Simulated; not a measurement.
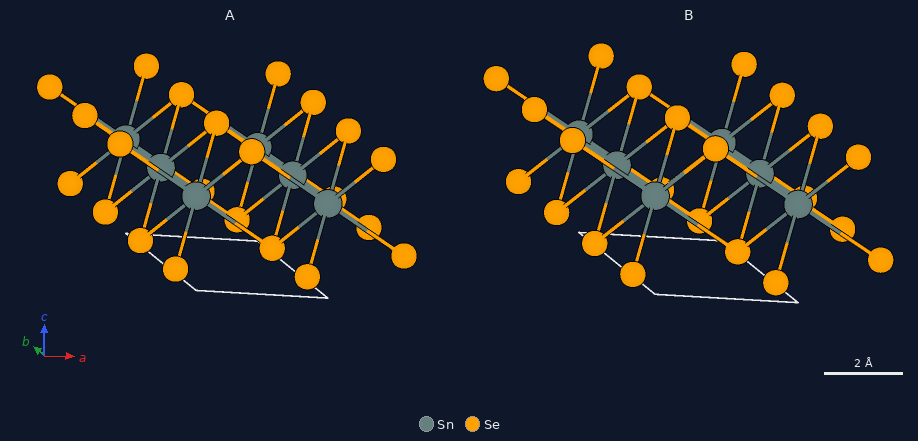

Two geometries of a slab of composition SnSe₂ (coarse preliminary run), drawn at one scale. One is the start of a relaxation, the other its converged end. A ball-and-stick model of the 1 × 2 repeat of the cell, outlined in the plane, without the vacuum, seen slightly off an axis.

Theory: DFT PBE+D3(BJ), scalar-relativistic, plane waves, PAW. (plane-wave cutoff 420 eV; k-point mesh 6 × 6 × 1; occupations gaussian; smearing width 0.1 eV; no spin polarisation; cell and atoms relaxed; force threshold 0.05 eV/Å; at most 80 steps)

> Which geometry has the lower energy?

Structure B is the relaxed one. Over 5 accepted moves (6 points after the start) the energy falls by 1.019 eV per cell of the calculation. The largest force component goes from 2.9 to 0.004 eV/Å. The SCF was repeated once at an unchanged geometry on a basis and grid sized afresh for the cell, which shifted the energy by 3.6 meV per cell of the calculation at most. The largest moves, 0.10 Å, are those of Se atoms. Sn stays in place. In the plane the drawn cell goes a 3.527 → 3.828 Å (+8.5 %), b 7.054 → 7.655 Å (+8.5 %). Some distances before and after: Se–Sn 2.527 → 2.728 Å.

A run of the PBE+D3(BJ) cell relaxation behind this (3 atoms in its input) took 21 s (wall time) on 2 threads of Arm Neoverse V2, with a peak memory of 0.63 GiB. Command: `dft run input.yaml --threads 2 --pin off --max-ram 5120MiB --backend cpu --events-out ev --progress --plain --runs-dir out`. The host was shared, and the program was a development build.
